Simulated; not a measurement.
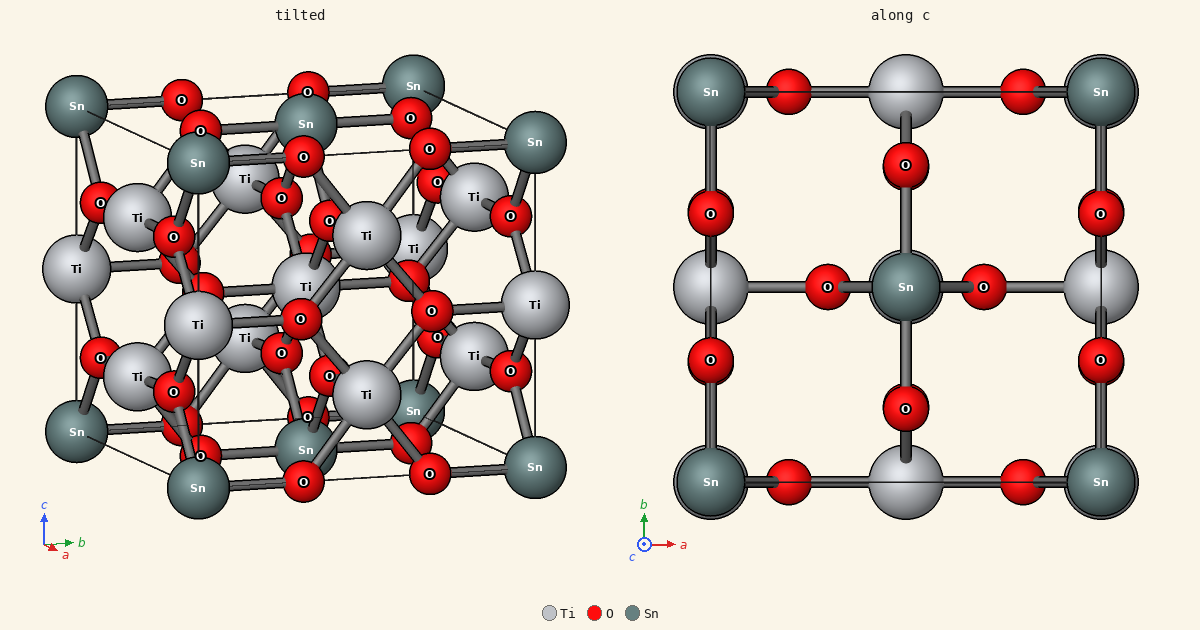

Crystal structure, ball-and-stick style, seen slightly off an axis and along the c axis. Thin lines show the conventional unit cell, with boundary atoms drawn in all their periodic places.

Ti3SnO8, space group Cmmm (No. 65), a = 6.559 Å, b = 6.560 Å, c = 6.039 Å, α = 90.00°, β = 90.00°, γ = 90.00°. The structure comes from a structure type filled with these elements by a generator (whether the compound takes this form wasn't checked). Earlier steps of the study may have refined or changed the cell and positions. A calculation with the program used it as input.

This one geometry was computed with an electronic-structure code (DFT, plane waves, PAW) at five levels of theory: PBE with spin-orbit coupling, PBE0, r2SCAN, HSE06 and PBE. It was relaxed beforehand with r2SCAN.

**Which level gives the highest pressure at this volume, and what does that say about its equilibrium volume?**

Highest: PBE with spin-orbit coupling (6.0 GPa) and PBE (6.0 GPa), which points to the largest equilibrium volume. Lowest, with the smallest volume: PBE0 (-2.6 GPa) and HSE06 (-2.5 GPa). Levels within 0.5 GPa of each other can't be told apart.

**How does the band gap change with the level of theory?**

PBE: a gap of 1.76 eV, direct; PBE with spin-orbit coupling: a gap of 1.77 eV, direct; r2SCAN: a gap of 2.18 eV, direct; HSE06: a gap of 3.36 eV, direct; PBE0: a gap of 4.12 eV, direct.

**Collect the results in a table.**

| level | cutoff (eV) | k-mesh of the run's cell | gap (eV) | pressure (GPa) |
| --- | --- | --- | --- | --- |
| PBE with spin-orbit coupling | 420 | 6×6×4 | 1.77 | 6.0 |
| PBE0 | 420 | 4×4×4 | 4.12 | -2.6 |
| r2SCAN | 500 | 6×6×4 | 2.18 | 0.0 |
| HSE06 | 420 | 4×4×4 | 3.36 | -2.5 |
| PBE | 420 | 6×6×4 | 1.76 | 6.0 |

Gaps are taken on the k-mesh, the band path or extra points of each run.

Timing: 5 timed runs behind this (inputs of 12 atoms) needed 9.1 s to 1.9 min of wall time each (median 19 s), on one NVIDIA H100 GPU, with 2 threads of AMD EPYC 7R13 (Zen 3). Of these: PBE band structure, 9.1 s; r2SCAN single point, 13 s; PBE0 single point, 79 s; HSE06 single point, 1.9 min. The times give a sense of scale, and aren't a controlled comparison. The hosts were shared, and the program was a development build.
